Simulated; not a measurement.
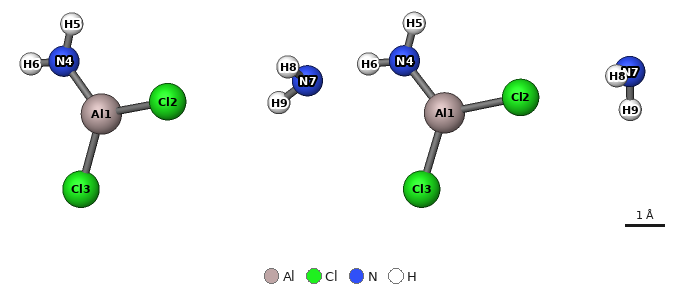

Two geometries of AlN₂H₄Cl₂ (multiplicity 2), drawn at one scale. One is the start of a relaxation, the other its converged end. Style: ball-and-stick. Shown at a tilt.

Computed with UKS PBE0/def2-SVP. Settings: collinear spin; force threshold 0.03 eV/Å; at most 50 steps.

Q: Which one is relaxed?

A: The left one is the relaxed one. The run was meant to prepare an end point of a later path (reaction) calculation, from a guessed geometry; whether the relaxed structure still is that end point isn't judged here. The atom that moves furthest after the best rigid fit is N7 (0.52 Å). Largest moves by element: N 0.52 Å, Cl 0.51 Å, H 0.38 Å, Al 0.11 Å. Among the contacts that change: Al1–Cl2 2.187 → 2.100 Å. The energy falls by 2.43 kcal/mol in 15 accepted moves (20 points after the start). Largest force component: 1.4 eV/Å at the start, 0.019 eV/Å at the end. The line search rejected the trial steps at points 2, 6, 9, 15, 19 of the run, counted from 0. The forces were under the threshold at step 8 (counted from 0), but the run went on from there. Cost: 47 s on 4 threads of Arm Neoverse V1, with other jobs on the host, peak memory 0.33 GiB.

Limits of the set-up: the start holds two separate molecules, 2.9 Å apart at their closest, whose relative position is a soft coordinate and is computed without a dispersion correction.
